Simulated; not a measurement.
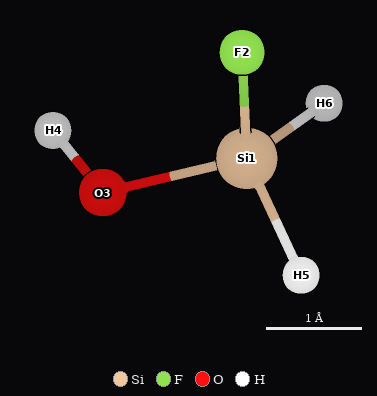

*The starting structure (ball-and-stick view, seen at a tilt; atoms are numbered from 1 in the order of the input).*

## Run report: SiH$_{3}$OF, molecular dynamics (part 1 of 2)

The run: molecular dynamics of SiH$_{3}$OF. Method and program: RKS BHLYP-D4/def2-SVP.

One setting was made poor on purpose. It belongs to a series of runs on one base structure; here: dynamics from the start. Figures and captions count atoms from 1; the log counts them from 0 in places.

## Input
```yaml
crystal:
  periodic: [false, false, false]
  atoms:
    - { symbol: Si, position_ang: [-0.021968, -0.026657, -0.047626] }
    - { symbol: F, position_ang: [0.033188, -0.054539, 1.562941] }
    - { symbol: O, position_ang: [1.49357, -0.063729, -0.661454] }
    - { symbol: H, position_ang: [2.038743, -0.838036, -0.552705] }
    - { symbol: H, position_ang: [-0.626946, 1.240536, -0.471525] }
    - { symbol: H, position_ang: [-0.807187, -1.209676, -0.447532] }
basis:
  gaussian: { orbitals: def2-SVP }
hamiltonian:
  xc: { name: BHLYP }
  dispersion: d4
md:
  timestep: 2.5
  n_steps: 40
  ensemble: nvt_nose_hoover
  temperature: 1000.0
  initial_velocities: maxwell_boltzmann
  seed: 417411
  nose_hoover: { tau: 50.0, chain_length: 5 }
```

Hardware: 1 thread of Arm Neoverse V1, 24 GiB of memory available, shared host.

Command:
```bash
dft run input.yaml --threads 1 --pin off --max-ram 2048MiB --backend cpu --events-out ev --progress --plain --runs-dir out
```

## The program's output
```
Engine: dft, aarch64-unknown-linux-gnu
Functional definition: BHLYP
  parameter a = 0.5
  exchange = (1 - a)*b88_x + a*exact_x
  correlation = lyp_c
609 factors; integrals over basis functions are off by at most 4.5e-4 eV
mean field evaluation 1: about -12681.1740 eV, gradient 4.7e1 eV
mean field evaluation 2: about -12680.2130 eV, gradient 5.3e1 eV
mean field evaluation 4: about -12684.7175 eV, gradient 1.3e0 eV
mean field evaluation 8: about -12684.7293 eV, gradient 4.2e-3 eV
mean field -12684.72930040 eV, -466.1552037713 hartree, gradient 2.0e-5 eV, S^2 0.000000; 0 other end points of the search recorded, 0 dependent functions left out
the calculation of the forces begins
reference -12684.72943014 eV, -466.1552085393 hartree; 17, 17 occupied and 44, 44 virtual orbitals, 609 factors
md step     0: t =     0.00 fs  T =  1000.0 K  F+E_penalty+E_count = -12684.81680951 eV  E_kin = 0.517040 eV  conserved = -12684.29976951 eV  (23 SCF iters)
these checks for a lower state are left out or cut short: starts, cluster_reference, orbital_swaps, neighbouring_geometries, increment
609 factors; integrals over basis functions are off by at most 4.4e-4 eV
mean field evaluation 16: about -12684.4436 eV, gradient 1.4e-1 eV
mean field -12684.44366215 eV, -466.1447067594 hartree, gradient 1.7e-5 eV, S^2 0.000000; 0 other end points of the search recorded, 0 dependent functions left out
[... from here on the field's lines of each further geometry are left out, up to the last ...]
md step     1: t =     2.50 fs  T =   626.5 K  F+E_penalty+E_count = -12684.53359544 eV  E_kin = 0.323907 eV  conserved = -12684.20976361 eV  (28 SCF iters, 7 dispersion substeps)
md step     2: t =     5.00 fs  T =   394.9 K  F+E_penalty+E_count = -12684.37123855 eV  E_kin = 0.204174 eV  conserved = -12684.16763584 eV  (28 SCF iters, 7 dispersion substeps)
md step     3: t =     7.50 fs  T =   546.7 K  F+E_penalty+E_count = -12684.52404882 eV  E_kin = 0.282679 eV  conserved = -12684.24314016 eV  (27 SCF iters, 7 dispersion substeps)
md step     4: t =    10.00 fs  T =   119.9 K  F+E_penalty+E_count = -12684.25186003 eV  E_kin = 0.061987 eV  conserved = -12684.19284194 eV  (28 SCF iters, 7 dispersion substeps)
md step     5: t =    12.50 fs  T =   373.8 K  F+E_penalty+E_count = -12684.48756208 eV  E_kin = 0.193279 eV  conserved = -12684.29878880 eV  (28 SCF iters, 7 dispersion substeps)
md step     6: t =    15.00 fs  T =   520.0 K  F+E_penalty+E_count = -12684.52897960 eV  E_kin = 0.268845 eV  conserved = -12684.26811436 eV  (26 SCF iters, 7 dispersion substeps)
md step     7: t =    17.50 fs  T =   364.8 K  F+E_penalty+E_count = -12684.39099269 eV  E_kin = 0.188629 eV  conserved = -12684.21437389 eV  (28 SCF iters, 7 dispersion substeps)
md step     8: t =    20.00 fs  T =   713.8 K  F+E_penalty+E_count = -12684.59584308 eV  E_kin = 0.369061 eV  conserved = -12684.24467309 eV  (28 SCF iters, 7 dispersion substeps)
md step     9: t =    22.50 fs  T =   669.8 K  F+E_penalty+E_count = -12684.58459982 eV  E_kin = 0.346291 eV  conserved = -12684.26441226 eV  (28 SCF iters, 7 dispersion substeps)
md step    10: t =    25.00 fs  T =   460.5 K  F+E_penalty+E_count = -12684.40311682 eV  E_kin = 0.238110 eV  conserved = -12684.19843855 eV  (28 SCF iters, 7 dispersion substeps)
md step    11: t =    27.50 fs  T =   719.9 K  F+E_penalty+E_count = -12684.60594250 eV  E_kin = 0.372219 eV  conserved = -12684.27576226 eV  (28 SCF iters, 7 dispersion substeps)
md step    12: t =    30.00 fs  T =   220.7 K  F+E_penalty+E_count = -12684.23739348 eV  E_kin = 0.114088 eV  conserved = -12684.17270300 eV  (28 SCF iters, 7 dispersion substeps)
md step    13: t =    32.50 fs  T =   267.0 K  F+E_penalty+E_count = -12684.29462758 eV  E_kin = 0.138043 eV  conserved = -12684.21037802 eV  (29 SCF iters, 7 dispersion substeps)
md step    14: t =    35.00 fs  T =   657.9 K  F+E_penalty+E_count = -12684.55794717 eV  E_kin = 0.340176 eV  conserved = -12684.28093785 eV  (28 SCF iters, 7 dispersion substeps)
md step    15: t =    37.50 fs  T =   385.7 K  F+E_penalty+E_count = -12684.28772990 eV  E_kin = 0.199434 eV  conserved = -12684.16273947 eV  (28 SCF iters, 7 dispersion substeps)
md step    16: t =    40.00 fs  T =   916.5 K  F+E_penalty+E_count = -12684.68331422 eV  E_kin = 0.473853 eV  conserved = -12684.29913137 eV  (24 SCF iters, 7 dispersion substeps)
md step    17: t =    42.50 fs  T =   838.0 K  F+E_penalty+E_count = -12684.55735179 eV  E_kin = 0.433305 eV  conserved = -12684.23487553 eV  (28 SCF iters, 7 dispersion substeps)
md step    18: t =    45.00 fs  T =   530.4 K  F+E_penalty+E_count = -12684.37250476 eV  E_kin = 0.274212 eV  conserved = -12684.22613336 eV  (27 SCF iters, 7 dispersion substeps)
md step    19: t =    47.50 fs  T =   812.3 K  F+E_penalty+E_count = -12684.53199019 eV  E_kin = 0.419980 eV  conserved = -12684.25731894 eV  (28 SCF iters, 7 dispersion substeps)
md step    20: t =    50.00 fs  T =   577.1 K  F+E_penalty+E_count = -12684.37507564 eV  E_kin = 0.298400 eV  conserved = -12684.24057357 eV  (27 SCF iters, 7 dispersion substeps)
md step    21: t =    52.50 fs  T =   327.8 K  F+E_penalty+E_count = -12684.13719503 eV  E_kin = 0.169492 eV  conserved = -12684.14414694 eV  (28 SCF iters, 7 dispersion substeps)
md step    22: t =    55.00 fs  T =   780.9 K  F+E_penalty+E_count = -12684.41796749 eV  E_kin = 0.403782 eV  conserved = -12684.20661174 eV  (28 SCF iters, 7 dispersion substeps)
md step    23: t =    57.50 fs  T =   372.5 K  F+E_penalty+E_count = -12684.15223007 eV  E_kin = 0.192618 eV  conserved = -12684.16895529 eV  (28 SCF iters, 7 dispersion substeps)
md step    24: t =    60.00 fs  T =   563.5 K  F+E_penalty+E_count = -12684.27030023 eV  E_kin = 0.291346 eV  conserved = -12684.20222945 eV  (28 SCF iters, 7 dispersion substeps)
md step    25: t =    62.50 fs  T =  1117.6 K  F+E_penalty+E_count = -12684.56331024 eV  E_kin = 0.577840 eV  conserved = -12684.23356114 eV  (28 SCF iters, 7 dispersion substeps)
md step    26: t =    65.00 fs  T =   800.5 K  F+E_penalty+E_count = -12684.25997077 eV  E_kin = 0.413892 eV  conserved = -12684.12143622 eV  (28 SCF iters, 7 dispersion substeps)
md step    27: t =    67.50 fs  T =  1073.2 K  F+E_penalty+E_count = -12684.51449379 eV  E_kin = 0.554863 eV  conserved = -12684.26015859 eV  (29 SCF iters, 7 dispersion substeps)
md step    28: t =    70.00 fs  T =   820.4 K  F+E_penalty+E_count = -12684.33344721 eV  E_kin = 0.424205 eV  conserved = -12684.23363303 eV  (26 SCF iters, 7 dispersion substeps)
md step    29: t =    72.50 fs  T =   273.3 K  F+E_penalty+E_count = -12683.97813049 eV  E_kin = 0.141291 eV  conserved = -12684.17429650 eV  (27 SCF iters, 7 dispersion substeps)
md step    30: t =    75.00 fs  T =   548.7 K  F+E_penalty+E_count = -12684.09052814 eV  E_kin = 0.283691 eV  conserved = -12684.15370740 eV  (28 SCF iters, 7 dispersion substeps)
md step    31: t =    77.50 fs  T =   629.4 K  F+E_penalty+E_count = -12684.23410251 eV  E_kin = 0.325400 eV  conserved = -12684.26845463 eV  (28 SCF iters, 7 dispersion substeps)
md step    32: t =    80.00 fs  T =   527.9 K  F+E_penalty+E_count = -12683.99192453 eV  E_kin = 0.272929 eV  conserved = -12684.09061325 eV  (28 SCF iters, 7 dispersion substeps)
md step    33: t =    82.50 fs  T =  1354.4 K  F+E_penalty+E_count = -12684.49224104 eV  E_kin = 0.700294 eV  conserved = -12684.18103078 eV  (29 SCF iters, 7 dispersion substeps)
md step    34: t =    85.00 fs  T =   892.9 K  F+E_penalty+E_count = -12684.16532047 eV  E_kin = 0.461655 eV  conserved = -12684.11095083 eV  (23 SCF iters, 7 dispersion substeps)
md step    35: t =    87.50 fs  T =   872.4 K  F+E_penalty+E_count = -12684.19548474 eV  E_kin = 0.451059 eV  conserved = -12684.16414555 eV  (28 SCF iters, 7 dispersion substeps)
md step    36: t =    90.00 fs  T =  1366.1 K  F+E_penalty+E_count = -12684.46550888 eV  E_kin = 0.706324 eV  conserved = -12684.19260080 eV  (28 SCF iters, 7 dispersion substeps)
md step    37: t =    92.50 fs  T =   920.0 K  F+E_penalty+E_count = -12684.22288767 eV  E_kin = 0.475660 eV  conserved = -12684.19234239 eV  (28 SCF iters, 7 dispersion substeps)
md step    38: t =    95.00 fs  T =   734.6 K  F+E_penalty+E_count = -12683.99348322 eV  E_kin = 0.379810 eV  conserved = -12684.06621736 eV  (28 SCF iters, 7 dispersion substeps)
md step    39: t =    97.50 fs  T =  1071.4 K  F+E_penalty+E_count = -12684.23216272 eV  E_kin = 0.553946 eV  conserved = -12684.13824981 eV  (28 SCF iters, 7 dispersion substeps)
the calculation of the forces begins
reference -12683.73687325 eV, -466.1187327462 hartree; 17, 17 occupied and 44, 44 virtual orbitals, 609 factors
609 factors; integrals over basis functions are off by at most 4.7e-4 eV
mean field -12683.73673859 eV, -466.1187277977 hartree, gradient 1.9e-5 eV, S^2 0.000000; 1 other end points of the search recorded, 0 dependent functions left out
the calculation of the forces begins
reference -12683.73687325 eV, -466.1187327462 hartree; 17, 17 occupied and 44, 44 virtual orbitals, 609 factors
md step    40: t =   100.00 fs  T =   380.4 K  F+E_penalty+E_count = -12683.83114830 eV  E_kin = 0.196661 eV  conserved = -12684.09999745 eV  (24 SCF iters, 7 dispersion substeps)
```

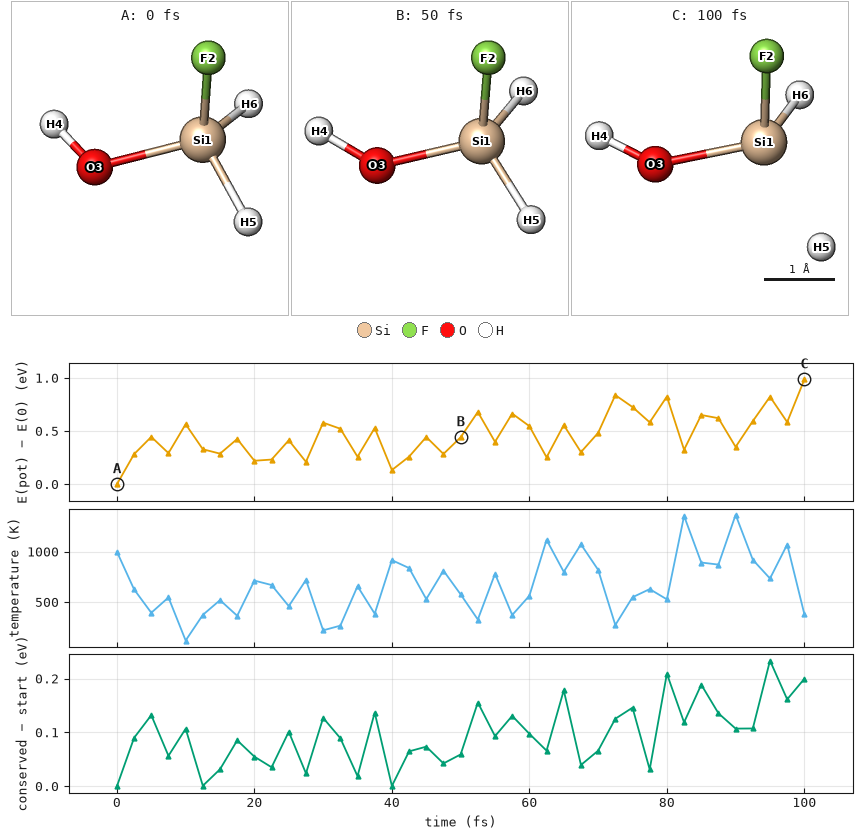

*Frames of the molecular dynamics (ball-and-stick, seen at a tilt) above the curves, on which the letters mark them.*

The trajectory kept here has 41 frames over 100 fs. The temperature starts at 1000 K, ranges from 120 to 1366 K and averages 762 K over the second half. The potential energy ends 0.986 eV above its first value. The conserved quantity stays within 0.23 eV. After an unweighted best fit of the last frame on the first, the root-mean-square displacement is 0.20 Å, and H5 has moved furthest (0.33 Å).

```
Total energy: -12683.83128295 eV, -466.1222022389 hartree
Atom 0 at    -0.037429     0.019427    -0.055294 Å, force     0.563399     1.130044    -0.821444 eV/Å
Atom 1 at     0.057984    -0.097515     1.568888 Å, force    -0.222554     1.133589    -0.484817 eV/Å
Atom 2 at     1.483232    -0.108678    -0.634082 Å, force    -0.032448     0.874484    -0.359444 eV/Å
Atom 3 at     2.253969    -0.672014    -0.611579 Å, force    -0.605784     0.054909     0.320696 eV/Å
Atom 4 at    -0.838739     1.306389    -0.911378 Å, force     1.532412    -1.955905     2.001575 eV/Å
Atom 5 at    -0.683123    -1.202133    -0.281704 Å, force    -1.235024    -1.237121    -0.656566 eV/Å
Dipole moment:     0.143286    -0.109465    -0.214202 e Å
```

## Trajectory as extended XYZ (Å, eV, eV/Å), 31 of the 41 frames kept, from step=0 to step=40
```
6
Properties=species:S:1:pos:R:3:forces:R:3 step=0 time_fs=0.0 energy=-12684.81681 temperature=1000.0
Si   -0.0220   -0.0267   -0.0476   -0.0069  -0.0037  -0.0005
F     0.0332   -0.0545    1.5629   -0.0015  -0.0002  -0.0041
O     1.4936   -0.0637   -0.6615    0.0001   0.0000  -0.0003
H     2.0387   -0.8380   -0.5527   -0.0016   0.0010  -0.0005
H    -0.6269    1.2405   -0.4715    0.0038  -0.0038   0.0016
H    -0.8072   -1.2097   -0.4475    0.0060   0.0067   0.0038
6
Properties=species:S:1:pos:R:3:forces:R:3 step=1 time_fs=2.5 energy=-12684.53360 temperature=626.5
Si   -0.0218   -0.0230   -0.0450   -0.3142   2.3099  -0.7375
F     0.0409   -0.0610    1.5477   -0.0566   0.2823   0.6752
O     1.4795   -0.0738   -0.6437   -0.3495   1.3763  -0.4398
H     2.0818   -0.7792   -0.5900    0.7673  -1.1130   0.1750
H    -0.6826    1.3571   -0.5705    0.8480  -1.8876   0.8073
H    -0.7221   -1.2047   -0.3776   -0.8950  -0.9678  -0.4802
6
Properties=species:S:1:pos:R:3:forces:R:3 step=3 time_fs=7.5 energy=-12684.52405 temperature=546.7
Si   -0.0249   -0.0028   -0.0456   -0.9511  -1.3863  -1.2098
F     0.0556   -0.0707    1.5255   -0.1555   0.6101   1.6053
O     1.4600   -0.0879   -0.6143   -0.4722   2.2294  -0.8034
H     2.1395   -0.6965   -0.6343    1.5541  -1.7479   0.1288
H    -0.6408    1.2447   -0.6125    0.1556  -0.5700   0.5065
H    -0.7035   -1.3326   -0.3216   -0.1309   0.8647  -0.2273
6
Properties=species:S:1:pos:R:3:forces:R:3 step=4 time_fs=10.0 energy=-12684.25186 temperature=119.9
Si   -0.0296    0.0059   -0.0499    0.5073  -5.5161   0.4806
F     0.0624   -0.0728    1.5215   -0.2225   0.6583   1.6215
O     1.4541   -0.0888   -0.6041    2.6536  -0.1835  -1.1134
H     2.2012   -0.7105   -0.6443   -1.3485   0.7053   0.2765
H    -0.5848    1.0945   -0.5735   -1.6795   3.0995  -1.1194
H    -0.7242   -1.3559   -0.3203    0.0896   1.2365  -0.1457
6
Properties=species:S:1:pos:R:3:forces:R:3 step=5 time_fs=12.5 energy=-12684.48756 temperature=373.8
Si   -0.0331    0.0027   -0.0531    0.0994  -3.4797  -0.0079
F     0.0684   -0.0728    1.5227   -0.2503   0.6546   1.4087
O     1.4582   -0.0904   -0.5980    0.7966   1.1167  -0.9631
H     2.1824   -0.6822   -0.6376    0.2691  -0.6088   0.1786
H    -0.6292    1.1295   -0.6015   -0.8341   1.6294  -0.3986
H    -0.7396   -1.3051   -0.3278   -0.0807   0.6877  -0.2178
6
Properties=species:S:1:pos:R:3:forces:R:3 step=7 time_fs=17.5 energy=-12684.39099 temperature=364.8
Si   -0.0411   -0.0173   -0.0613   -0.4775   2.0165  -0.4422
F     0.0781   -0.0669    1.5372   -0.3513   0.3837   0.3851
O     1.4738   -0.0808   -0.5962    1.7751  -0.5546  -0.8026
H     2.1991   -0.7395   -0.5923   -1.4665   0.9406   0.1883
H    -0.7739    1.3281   -0.6539    1.2192  -1.8082   1.0780
H    -0.8191   -1.1541   -0.3948   -0.6989  -0.9779  -0.4065
```

Time and hardware: the BHLYP-D4/def2-SVP dynamics run behind this (6 atoms in its input) needed 70 s of wall time on one thread of Arm Neoverse V1. The machine was shared with other jobs. The program was a development build.
